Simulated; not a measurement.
# Quasiparticle gap of GaAs (honeycomb monolayer), part 2 of 2

Aim: the quasiparticle gap of GaAs (honeycomb monolayer), starting from HSE06.

HSE06, then G0W0 on it, plane waves, PAW. Known limits of the many-body steps: finite bands, screening cutoff and k mesh; no spin-orbit coupling in G0W0; d shells not analysed.

So far. Step 2 (HSE06 levels on the mesh and at listed points): Over mesh and listed points the gap is 1.983 eV, from k = (0.333, 0.333, 0.000) to k = Γ. The least direct gap found is 2.207 eV, at k = Γ. The program's warnings for this run: xc potential rough in thin density.

In doubt: masses and optical values from hybrid runs of this build are listed as unsure (step 3), which bears on the screening that GW takes from such a start.

### 3. The quasiparticle correction

G0W0 replaces the xc potential by a self-energy built once from the orbitals of the start. Levels are corrected in the window of bands that the input names, at points of the mesh.

This step: G0W0 on HSE06, plane waves, PAW; PAW set soft_1.

Input file input.yaml:

```yaml
crystal:
  lattice:
    - [4.0434596899, 0.0, 0.0]
    - [-2.021729845, 3.5017388106, 0.0]
    - [0.0, 0.0, 24.4]
  atoms:
    - { symbol: Ga, position: [0.3333333333, 0.6666666667, 0.4880720305] }
    - { symbol: As, position: [0.6666666667, 0.3333333333, 0.5119279695] }
  periodic: [true, true, false]
kpoints:
  mp_grid: { grid: [6, 6, 1] }
hamiltonian:
  xc: hse06
  pseudopotentials: { kind: paw, paw: { folder: soft_1 } }
scf:
  occupations: { method: fixed }
gw:
  n_empty_bands: 311
  ecut_chi: 54.0
  qp_bands: [v2, c2]
  qp_kpoints: band_edges
  screening: { model: contour_deformation }
```

Launch:

```bash
> dft run input.yaml --threads 4 --pin off --max-ram 17510MiB --backend cpu --events-out ev --progress --plain --runs-dir out
```

Numbers of over 12 decimals in the logs are rounded to 6 here.

Output:

```text
[...]
Crystal: 2 atoms, lattice volume = 345.483 Å³
Basis set: ecut = 420 eV, 6789 PW (Γ)
Bands: 18, of which v1, the nominal top of the filled ones, is band 14 counted from 1 (13 counted from 0)
Symmetry: 6 space group operations
[...]
k-points: 7 of 36 (time reversal used)
[...]
SCF iter   6: F=-8639.051465 eV  HF=-8639.051485 eV  |F-HF|=2.03e-5  |Δ(HF+E_count)|=   3.49e-4  Δρ=1.69e-4  dr2=5.82e-5  ethr=1.97e-6  ⟨swp⟩=6.7  Hψ=505  notcnv=0  defer=4
SCF 1 stopped early in 6 iterations: F = -8639.051465 eV  dr2 = 5.82e-5
[...]
Frozen-core exchange: fock
SCF iter   1: F=—  HF=-8640.681500 eV  |F-HF|=—  |Δ(HF+E_count)|=         —  Δρ=5.29e-3  dr2=4.90e-2  ethr=2.08e-6  ⟨swp⟩=14.6  Hψ=842  notcnv=0
[...]
SCF iter   6: F=-8640.669723 eV  HF=-8640.669723 eV  |F-HF|=2.85e-7  |Δ(HF+E_count)|=   7.91e-6  Δρ=1.62e-5  dr2=4.97e-6  ethr=7.77e-8  ⟨swp⟩=4.3  Hψ=382  notcnv=0  defer=1
SCF 2 stopped early in 6 iterations: F = -8640.669723 eV  dr2 = 4.97e-6
hybrid outer 1: dexx = +1.241e-2 eV, tail = 7.09e-5 eV
[...]
Frozen-core exchange: fock
SCF iter   1: F=—  HF=-8640.669819 eV  |F-HF|=—  |Δ(HF+E_count)|=         —  Δρ=2.64e-5  dr2=2.49e-6  ethr=1.27e-6  ⟨swp⟩=4.3  Hψ=313  notcnv=0
[...]
SCF iter   4: F=-8640.669823 eV  HF=-8640.669823 eV  |F-HF|=4.91e-8  |Δ(HF+E_count)|=   3.32e-8  Δρ=1.59e-6  dr2=1.30e-8  ethr=2.62e-11  ⟨swp⟩=3.1  Hψ=639  notcnv=0  defer=1
SCF 3 converged in 4 iterations: F = -8640.669823 eV  dr2 = 1.30e-8
[...]
NSCF: frozen V_eff on 7 k-points
Exchange-term sweep: 0 of 7 (spin, k) points
Exchange-term sweep: 1 of 7 (spin, k) points
Exchange-term sweep: 2 of 7 (spin, k) points
Exchange-term sweep: 3 of 7 (spin, k) points
Exchange-term sweep: 4 of 7 (spin, k) points
Exchange-term sweep: 5 of 7 (spin, k) points
Exchange-term sweep: 6 of 7 (spin, k) points
Exchange-term sweep: 7 of 7 (spin, k) points
G₀W₀ screening: q 1/7
[... further progress lines ...]
[...]
Free energy (F): -8640.669823 eV
Frozen-core exchange: fock
[...]
Internal energy: -8640.669823 eV  (E = F + TS)
E sigma→0 (E₀):  -8640.669823 eV
Fermi energy:    -5.569974 eV
[...]
--- Band table (eV; the first three rows and the last of 7) ---
  k-point 0: bands = [... 10 lower, -17.7842, -8.2490, -5.7391, -5.7391, -3.6422, -1.6109]
  k-point 1: bands = [... 10 lower, -17.5027, -8.6622, -7.1924, -6.2232, -2.3019, -1.3351]
  k-point 2: bands = [... 10 lower, -16.7669, -10.8229, -6.9558, -6.7169, -2.6049, -1.6786]
  k-point 6: bands = [... 10 lower, -15.9309, -11.9863, -8.9967, -5.5700, -3.1017, 0.5105]
  the weakly bound empty levels are not read free of the cell's end (exact_exchange)
  guard bands above this table: 2 of the run's 18 bands. The solve was not asked for them (output.publish_guard_bands: true or output.eigenvalues: true publishes all)
--- G₀W₀: contour deformation, 6 samples at zero and on the imaginary axis and 3 off it, 36 q-points, 311 empty bands' worth ---
  eigenvalues of the whole cell's RPA ε∞ on this k-mesh (on a slab, of 1 + 4πα/V) = 1.1169, 2.8340, 2.8340; static W/v taken at q = 0 is 0.576219
  gw.qp_kpoints: band_edges: 6 of 7 stored k-points solved, in 1 pass; an edge of the gap read off the rows below is read off those points alone
    valence top: of the k-points left out ik 4 came nearest to being solved in a further pass, in band 14 (counted from 1, as in the quasiparticle table): it holds the edge there only if its correction is more favourable than any solved in that band by at least 1.232 eV; those differ by 0.122 eV
    conduction bottom: of the k-points left out ik 4 came nearest to being solved in a further pass, in band 15 (counted from 1, as in the quasiparticle table): it holds the edge there only if its correction is more favourable than any solved in that band by at least 1.438 eV; those differ by 0.306 eV
    ik  band        ε_KS         Σx   Σc(E_QP)       V_xc       Z   E_QP_lin       E_QP  E_QP is
     0    13     -5.7391   -16.5857     1.2007   -15.1772  0.7477    -5.9481    -5.9468  root
     0    14     -5.7391   -16.5857     1.2007   -15.1772  0.7477    -5.9481    -5.9468  root
     0    15     -3.6422    -9.9922    -2.8783   -13.5442  0.7611    -2.9538    -2.9685  root
     0    16     -1.6109    -2.9226    -2.1859    -5.3126  0.7996    -1.4055    -1.4069  root
     1    13     -7.1924   -14.1401     1.6334   -12.2067  0.7061    -7.4968    -7.4924  root
     1    14     -6.2232   -16.2666     1.3082   -14.7420  0.7417    -6.4410    -6.4395  root
     1    15     -2.3019    -8.5936    -2.9963   -12.1317  0.7484    -1.7488    -1.7601  root
     1    16     -1.3351    -4.2770    -2.5506    -7.1162  0.7797    -1.0433    -1.0465  root
     2    13     -6.9558   -15.9966     1.5356   -14.2453  0.7304    -7.1732    -7.1716  root
     2    14     -6.7169   -13.4723     1.4916   -11.6512  0.7092    -7.0512    -7.0464  root
     2    15     -2.6049    -8.0156    -3.0302   -11.5408  0.7466    -2.1012    -2.1100  root
     2    16     -1.6786    -5.8498    -3.1301    -9.3121  0.7465    -1.3418    -1.3463  root
     3    13     -7.2542   -15.9178     1.6346   -14.0735  0.7253    -7.4654    -7.4638  root
     3    14     -6.0927   -13.8161     1.2630   -12.2463  0.7220    -6.4029    -6.3994  root
     3    15     -3.1817    -7.3117    -2.8021   -10.5445  0.7496    -2.7449    -2.7511  root
     3    16     -2.1880    -6.4237    -3.1607    -9.9570  0.7594    -1.8107    -1.8154  root
     5    13     -8.1679   -15.3600     1.8567   -13.2946  0.7020    -8.3788    -8.3767  root
     5    14     -6.0361   -13.7123     1.2478   -12.1429  0.7233    -6.3615    -6.3577  root
     5    15     -2.7850    -6.7808    -2.9156   -10.0895  0.7418    -2.3862    -2.3918  root
     5    16     -0.5922    -7.3640    -3.4819   -11.2643  0.7331    -0.1662    -0.1738  root
     6    13     -8.9967   -15.0981     2.1914   -12.7274  0.6764    -9.1767    -9.1760  root
     6    14     -5.5700   -14.1213     1.1473   -12.6747  0.7293    -5.8723    -5.8693  root
     6    15     -3.1017    -6.3420    -2.9277    -9.6374  0.7456    -2.7293    -2.7340  root
     6    16      0.5105    -3.5303    -3.0614    -6.7267  0.7850     0.6457     0.6455  root
```

Run time: 5.3 min. Hardware: 4 threads of Arm Neoverse V1, shared host; peak memory 4.6 GiB; 20 min of CPU time.

Numbers from this step:

```
bands summed                                    : 325
plane waves in the screening matrix             : 335
q-points in the mesh                            : 36
G0W0 gap over the corrected points              : 2.901 eV
k of the valence top                            : 0.3333, 0.3333, 0
k of the conduction bottom                      : 0, 0, 0
starting gap on the mesh                        : 1.928 eV
Z at the valence top                            : 0.7293
Z at the conduction bottom                      : 0.7611
least direct G0W0 gap over the corrected points : 2.978 eV
```

Over 6 of 7 irreducible mesh points the G0W0 gap is 2.901 eV, from k = (0.333, 0.333, 0.000) to k = Γ. The HSE06 gap of this run on the mesh is 1.928 eV. The two states that bound the G0W0 gap lie that far apart at the start, so the correction of the gap is 2.901 − 1.928 = +0.973 eV. The start of this run differs from the step before in mesh (3×3×1 and 6×6×1).

Labels follow the order of the start: v1 is the top filled band, c1 the lowest empty one; levels that stay degenerate share a row, the window can cut a multiplet, doubted levels are not marked in this list, bands outside the window were not corrected, and the list may be a part of the corrected levels. The levels before and after the correction (eV, zero at the valence-band top of each column):

```csv
,conduction bottom,valence top
HSE06,1.93,0.00
G0W0,2.90,0.00
```

```csv
,level,occupation,energy (eV)
HSE06,Γ v2-v1,2,-0.169
HSE06,Γ c1,0,1.928
HSE06,Γ c2,0,3.959
HSE06,(0.333 0.333 0) v2,2,-3.427
HSE06,(0.333 0.333 0) v1,2,0.000
HSE06,(0.333 0.333 0) c1,0,2.468
HSE06,(0.333 0.333 0) c2,0,6.080
G0W0,Γ v2-v1,2,-0.078
G0W0,Γ c1,0,2.901
G0W0,Γ c2,0,4.462
G0W0,(0.333 0.333 0) v2,2,-3.307
G0W0,(0.333 0.333 0) v1,2,0.000
G0W0,(0.333 0.333 0) c1,0,3.135
G0W0,(0.333 0.333 0) c2,0,6.515
```

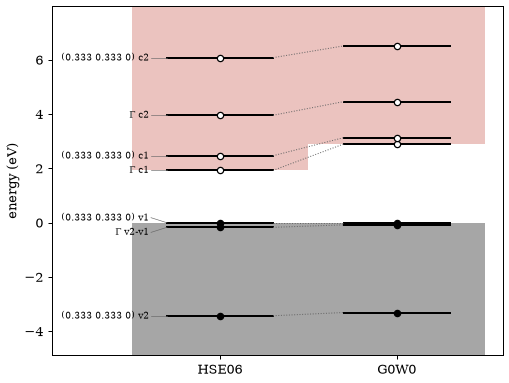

Levels before and after the correction. Shaded: valence and conduction bands. Filled marks are occupied levels, open marks empty ones.

The parts of the quasiparticle energy for the two states that bound the G0W0 gap, in eV on the run's own scale (QP = start + Σx + Σc − Vxc, with Σc at the quasiparticle energy):

```csv
edge,k,band,start,Σx,Σc,Vxc,Z,QP
valence top,"(0.333, 0.333, 0.000)",14,−5.570,−14.121,1.147,−12.675,0.729,−5.869
conduction bottom,Γ,15,−3.642,−9.992,−2.878,−13.544,0.761,−2.969
```

For a hybrid start, Vxc holds its share of exact exchange.

### 4. Side by side

Each gap is the least one over the points named; times are wall times on shared hosts, not benchmarks. A G0W0 time includes the run's own self-consistent start. Runs with listed points see these and the mesh alone, so an edge that moves elsewhere is missed.

```csv
level,mesh,"files, cutoff","bands summed, screening",points,gap (eV),valence top,conduction bottom,least direct gap (eV),time
HSE06,3×3×1,"soft_1 PAW, 420 eV",-,mesh and listed points,1.983,"(0.333, 0.333, 0.000)",Γ,2.207,22 s
G0W0@HSE06,6×6×1,"soft_1 PAW, 420 eV","325, 54 eV",6 of 7 irreducible mesh points,2.901,"(0.333, 0.333, 0.000)",Γ,2.978,5.3 min
```

### 5. What came out

```json
{
  "HSE06 gap over mesh and listed points": "1.983 eV, from k = (0.333, 0.333, 0.000) to k = Γ",
  "G0W0@HSE06 gap over 6 of 7 irreducible mesh points": "2.901 eV, from k = (0.333, 0.333, 0.000) to k = Γ",
  "GW settings": "6×6×1 mesh, 311 empty bands, screening to 54 eV, PAW set soft_1 files",
  "known limits": "finite bands, screening cutoff and k mesh; no spin-orbit coupling in G0W0; d shells not analysed"
}
```

In words: Over 6 of 7 irreducible mesh points the G0W0 gap is 2.901 eV, from k = (0.333, 0.333, 0.000) to k = Γ. The HSE06 gap of this run on the mesh is 1.928 eV. The two states that bound the G0W0 gap lie that far apart at the start, so the correction of the gap is 2.901 − 1.928 = +0.973 eV. The valence state moves by −5.869 − (−5.570) = −0.299 eV and the conduction state by −2.969 − (−3.642) = +0.673 eV, on the run's own scale; how far single levels stand from their limit in bands is not shown. Both edges that HSE06 shows over mesh and listed points lie at k points where levels were corrected. Levels at other points were not corrected, so a lower G0W0 gap elsewhere in the zone is not ruled out. No second run with other bands and screening cutoff is shown, so the distance to the basis limit is not known. On another start, G0W0@PBE runs of this series (6×6×1 mesh, soft_1 PAW; not shown as steps) give 2.133 eV with 124 bands and 27 eV, 2.167 eV with 325 bands and 54 eV and 2.132 eV with 683 bands and 90 eV. G0W0 on other starts in this series, not shown as steps and not all at these settings: 2.167 eV on PBE (6×6×1, soft_1 PAW, 325 bands, 54 eV). Two runs of this series at another level, not shown as steps, test spin-orbit coupling. PBE+SOC against PBE: 1.119 − 1.123 = −0.004 eV, with the same mesh, set of files (read in its fully relativistic form for the spin-orbit run) and cutoff, and both edges at the same k points. What spin-orbit coupling does to the G0W0 levels was not computed, so no sum with the G0W0 gap is formed. The G0W0 runs are scalar-relativistic. One-shot GW is known to converge slowly in bands for compounds with shallow d shells. The cell holds Ga; the filling of the d shell and its place against the gap were not analysed here. No pair of G0W0 runs that differ in the mesh alone is shown (6×6×1 is a supercell whose nearest images lie 24 Å apart), so the error from the mesh is not known here. G0W0 is shown with one set of atomic data (soft_1 PAW), so the error from the files is not known here.

[Paths, hosts, dates, memory and timing lines, banners, echoed tables and standing remarks are left out of the program output.]

[Logs are printed without paths, hosts, clocks, repeated set-up lines and the standing remarks that a program may print on its own settings, such as how far it seeks lower states.]

[Runs of the session that timed out or met a known fault of the program may be left out.]

[Cells called generated may have been cut or substituted from an entry of the Crystallography Open Database or the Materials Project.]

[Hosts, paths, dates, database ids (printed as entryN), source tags and the programs' standing remarks are cut or masked in the printed files.]
